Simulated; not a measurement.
# Ge3SbSe: from a guess to a relaxed structure

Where does this trial cell of Ge3SbSe go when cell and atoms are let free?

Method: DFT PBE, scalar-relativistic, plane waves, PAW.

### Step 1. The system as given

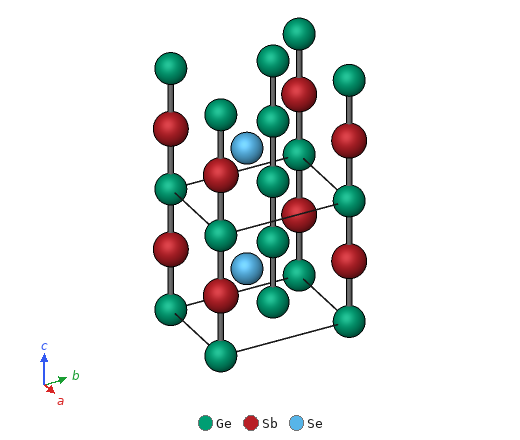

Start, viewed slightly off an axis; germanium teal, antimony red, selenium blue. 1×1×2 cells are drawn. Atoms on the faces are drawn again on the opposite ones.

Structure file:

```
CELL_PARAMETERS angstrom
5.94859 0.00000 0.00000
-2.97429 5.15163 0.00000
0.00000 0.00000 4.03791
ATOMIC_POSITIONS crystal
Ge 0.00000 0.00000 0.00000
Ge 0.33333 0.66667 0.50000
Ge 0.33333 0.66667 0.00000
Sb 0.00000 0.00000 0.50000
Se 0.66667 0.33333 0.50000
```

The cell is invented: random cell by space group and Wyckoff sites (P-6m2, No. 187). Its size is a rough estimate.

### Step 2. Probe: one point on a coarse mesh

Contents of input.yaml:

```yaml
crystal:
  lattice:
    - [5.94858559, 0.0, 0.0]
    - [-2.9742928, 5.15162624, 0.0]
    - [0.0, 0.0, 4.0379074]
  atoms:
    - { symbol: Ge, position: [0.0, 0.0, 0.0] }
    - { symbol: Ge, position: [0.33333333, 0.66666667, 0.5] }
    - { symbol: Ge, position: [0.33333333, 0.66666667, 0.0] }
    - { symbol: Sb, position: [0.0, 0.0, 0.5] }
    - { symbol: Se, position: [0.66666667, 0.33333333, 0.5] }
basis:
  ecutwfc: 420
kpoints:
  mp_grid: { grid: [3, 3, 4] }
hamiltonian:
  xc: pbe
scf:
  occupations: { method: gaussian, width: 0.1 }
  lower_state_search: "off"
output:
  forces: true
  stress: true
  eigenvalues: true
```

Run with:

```bash
dft run input.yaml --threads 1 --pin off --max-ram 2560MiB --backend cpu --events-out ev --progress --plain --runs-dir out
```

Standard output (excerpt; [...] marks lines left out):

```text
[...]
SCF converged after 9 iterations
Free energy (F): -24826.253692 eV
[...]
E sigma→0 (E₀):  -24826.230590 eV
Entropy (-TS):   -0.046204 eV (-9.241 meV/atom)
Fermi energy:    8.184797 eV
[...]
--- Forces (eV/Å), atoms counted from 1 ---
  atom   1  Ge    -0.00000000     0.00000000     0.00000000
  atom   2  Ge    -0.00000000     0.00000000     0.00000000
  atom   3  Ge     0.00000000    -0.00000000     0.00000000
  atom   4  Sb     0.00000000    -0.00000000     0.00000000
  atom   5  Se     0.00000000    -0.00000000     0.00000000
[...]
--- Stress (GPa, compression-positive) ---
       -2.757331      -0.000000       0.000000
       -0.000000      -2.757331       0.000000
        0.000000       0.000000     101.464463
  P = ⅓ Tr σ = 31.9833 GPa (319.833 kbar)
--- Band table (eV; the first three rows and the last of 9) ---
[...]
```

Run time: 4.7 s. Hardware: 1 thread of Arm Neoverse V2, shared host; peak memory 0.35 GiB.

The probe gives pressure 32.0 GPa, largest force 0.00 eV/Å, gap on this mesh none (metal). A cheap, loose relaxation comes first.

[end of part 1 of 3]
